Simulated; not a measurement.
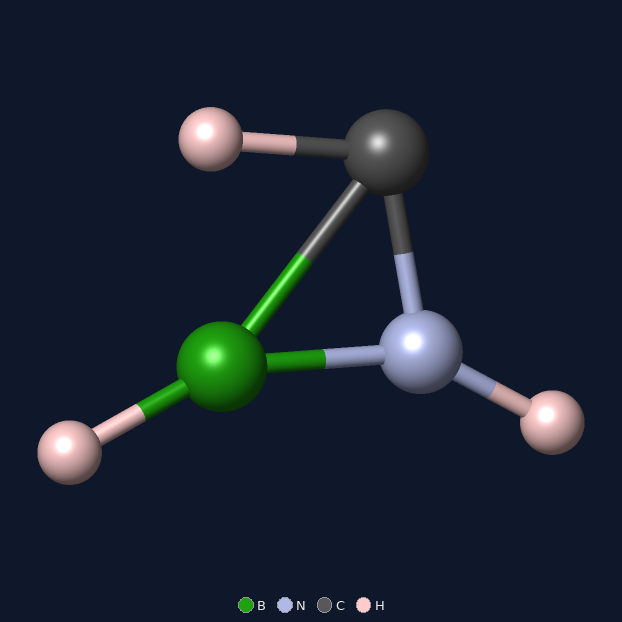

Figure made from data computed with an electronic-structure code.

The picture shows a molecular structure as a ball-and-stick model.

Charge +1, singlet.

Question: Count the atoms of each element.

Answer: CH3BN(+), 6 atoms: 1 carbon, 3 hydrogen, 1 boron and 1 nitrogen.

Question: What is the point group of this geometry?

Answer: Cs.

Question: Count the bonded pairs by element.

Answer: 1 B–N, 1 C–N, 1 B–H, 1 N–H, 1 C–H, 1 C–B. Sticks follow a distance rule.

Cost: the PBE0-D4/def2-TZVP run behind this (6 atoms in its input) took 10 s of wall time on 2 threads of Arm Neoverse V2. The host was shared, so the time is rough. The program was a development build.
